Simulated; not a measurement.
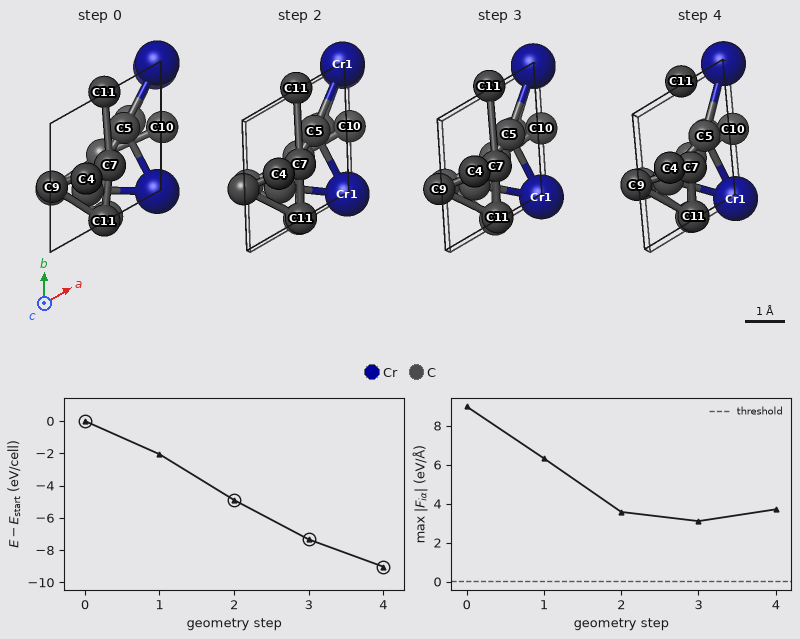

Frames of a relaxation of solid CrC₅ (a generated structure, set up in P1) (coarse preliminary run), marked on the history of the run. The picture is a ball-and-stick view of the cell of the calculation, reduced to other axes, seen along the c axis. Lengths and directions refer to the drawn axes.

The calculation used DFT PBE, scalar-relativistic, plane waves, PAW.

Input file:
```yaml
crystal:
  lattice:
    - [3.340237652, 0.0227819746, -0.0240946981]
    - [-1.6503890573, 2.8443002557, -0.0107110271]
    - [-0.1086820824, -0.1185351358, 15.6149967792]
  atoms:
    - { symbol: Cr, position: [1.0043939207, 0.9698501183, 0.5203815501], spin: -1.39 }
    - { symbol: Cr, position: [-0.020387823, -0.0699763615, -0.0115515589], spin: -1.39 }
    - { symbol: C, position: [0.3212266908, 0.6574275191, 0.4884115506] }
    - { symbol: C, position: [0.4140253933, 0.7410782088, 0.007497839] }
    - { symbol: C, position: [0.6423339346, 0.3090624158, 0.5082621653] }
    - { symbol: C, position: [0.6719651033, 0.3894954354, 0.9890473323] }
    - { symbol: C, position: [0.4135987585, -0.0473862786, 0.2515903521] }
    - { symbol: C, position: [0.5303451998, -0.0008415861, 0.7471051483] }
    - { symbol: C, position: [0.5015135864, 0.5175392814, 0.2369412301] }
    - { symbol: C, position: [0.482863886, 0.4936719656, 0.7561701065] }
    - { symbol: C, position: [0.0097060608, 0.4983984114, 0.2540560184] }
    - { symbol: C, position: [0.0284152886, 0.5416808704, 0.7520882663] }
basis:
  ecutwfc: 420
kpoints:
  mp_grid: { grid: [6, 6, 2] }
hamiltonian:
  xc: pbe
scf:
  occupations: { method: gaussian, width: 0.2 }
  lower_state_search: "off"
output:
  forces: true
  stress: true
  eigenvalues: true
  populations: true
magnetization:
  spin_polarized: true
relax:
  adjacent_minimum: "off"
  f_tol: 0.025
  max_steps: 60
  cell: { stress_tol: 0.25 }
```

Launched with:
```bash
dft run input.yaml --threads 1 --pin off --max-ram 2560MiB --backend cpu --events-out ev --progress --plain --runs-dir out
```

Q: What happens along the run?

A: The run was cut off at its time limit before the relaxation converged, so the last structure is only a point on the way. The largest move relative to the cell is that of Cr1, 0.37 Å along [0 −1 −2]. By element the largest moves are Cr 0.37 Å, C 0.32 Å. The volume changes by −9.9 %, with a 3.288 → 2.734 Å (−16.8 %), b 3.328 → 3.506 Å (+5.3 %), c 15.616 → 15.582 Å (−0.2 %), α 88.8° → 88.3°, β 89.6° → 90.3°, γ 60.6° → 64.0°. Among the contacts that change: C3–C5 2.000 → 2.694 Å, Cr1–Cr1 3.288 → 2.734 Å, C4–C6 1.888 → 1.374 Å, C3–C5 (another image) 1.942 → 1.451 Å. Bond angles that change, for instance: Cr2–C4–C6 154.5° → 118.6°, C3–Cr1–C3 114.5° → 81.4°, Cr1–C3–Cr1 114.5° → 81.4°. The space group stays P1 (No. 1). After 4 geometry steps the energy has fallen by 9.021 eV per cell of the calculation. Largest force component: 9 eV/Å at the start, 3.7 eV/Å at the end. The pressure goes from 0.90 to 10.14 GPa. From step 0 to 2: Cr1 moves most (0.30 Å), volume −5.4 %, energy −4.891 eV per cell of the calculation. From step 2 to 3: C3 moves most (0.09 Å), volume −3.1 %, energy −2.440 eV per cell of the calculation. From step 3 to 4: C3 moves most (0.11 Å), volume −1.7 %, energy −1.689 eV per cell of the calculation.

Time and hardware: the PBE cell relaxation behind this (12 atoms in its input) was stopped at its time limit after 9.5 min of wall time on one thread of Arm Neoverse V1, with a peak memory of 0.73 GiB. The host was shared, so the time is rough. The program was a development build.
